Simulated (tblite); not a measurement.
## Run report: C₆H₄O₃S, nudged elastic band

C₆H₄O₃S, computed with GFN2-xTB climbing-image nudged elastic band, gas phase (tblite 0.8.0).

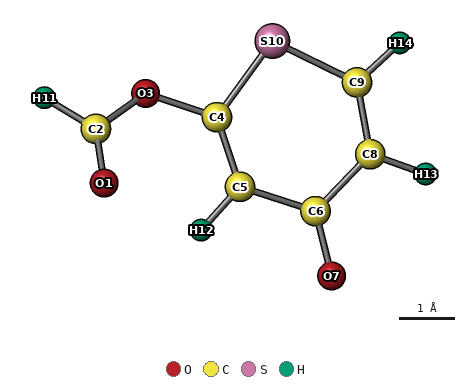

*The structure (ball-and-stick view, seen at a tilt; atoms are numbered from 1 in the order of the input).*

The input
```
{"job": {"kind": "neb", "xc": "GFN2-xTB", "basis": "xTB", "atoms": [9, 3, 2, 1], "turn": 180}, "charge": 0, "multiplicity": 1}
O      2.961387    -0.831905    -0.775783
C      2.920189    -0.312803     0.292523
O      1.854686     0.207955     0.911333
C      0.584639     0.190719     0.370415
C      0.089516    -0.736617    -0.459102
C     -1.278011    -0.766732    -0.980793
O     -1.660252    -1.668379    -1.706230
C     -2.160019     0.329266    -0.582190
C     -1.834187     1.334059     0.236287
S     -0.296021     1.563129     0.994786
H      3.784664    -0.161233     0.959355
H      0.722523    -1.548105    -0.790071
H     -3.157099     0.287058    -0.998263
H     -2.532692     2.113114     0.500590
```

The first line tells a small driver script what to run in tblite; the rest is the geometry in Å.

Hardware: 1 CPU thread, shared host.

Launched with:
```bash
OMP_NUM_THREADS=1 python <driver script> task.json out
```

What the program printed
```
image   E - E0 / eV
  0      -0.0000
  1       0.0073
  2       0.0246
  3       0.0312
  4       0.0151
  5      -0.0108
  6      -0.0395
  7      -0.0753
  8      -0.0918
```

Key numbers

| quantity | value |
| --- | --- |
| outcome | converged |
| forward barrier | 0.031 eV |
| wall time | 3.6 s |
| peak memory | 0.19 GiB |

Hardware used: one thread of Intel Xeon 6975P-C. The machine was shared with other jobs.
